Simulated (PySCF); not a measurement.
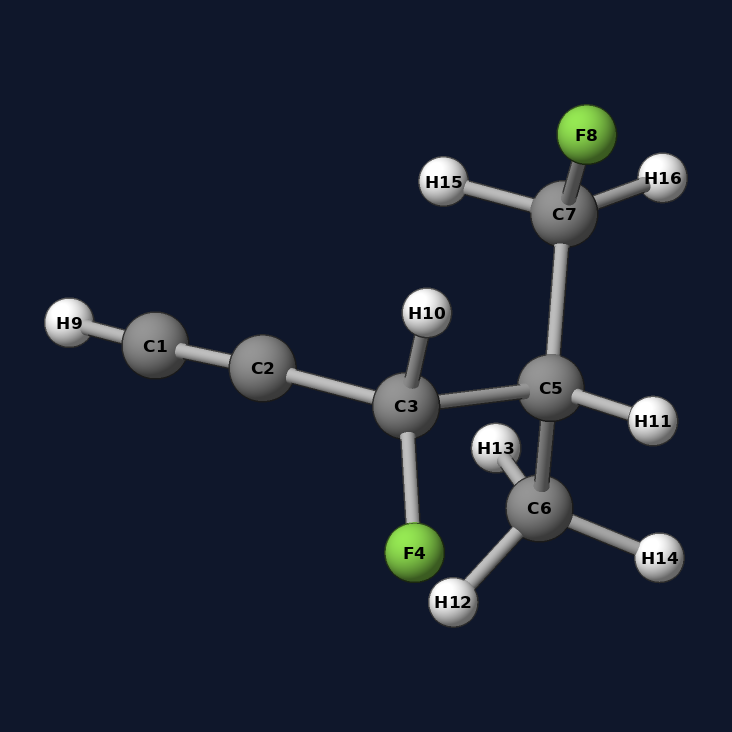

The questions are on isotropic NMR shieldings of the H atoms. Geometry: a frame of a GFN2-xTB molecular-dynamics simulation, not a minimum. Method: GIAO PBE0/pcSseg-1 NMR shielding, non-relativistic, gas phase (PySCF 2.14.0).

Give the isotropic NMR shieldings of the H atoms atom by atom.

```tsv
atom	σ (ppm)
H9	30.55
H10	25.88
H11	29.29
H12	30.75
H13	32.47
H14	30.78
H15	27.18
H16	26.46
```

The PBE0/pcSseg-1 NMR shielding run behind this (16 atoms in its input) took 50 s on one thread (processor not recorded).
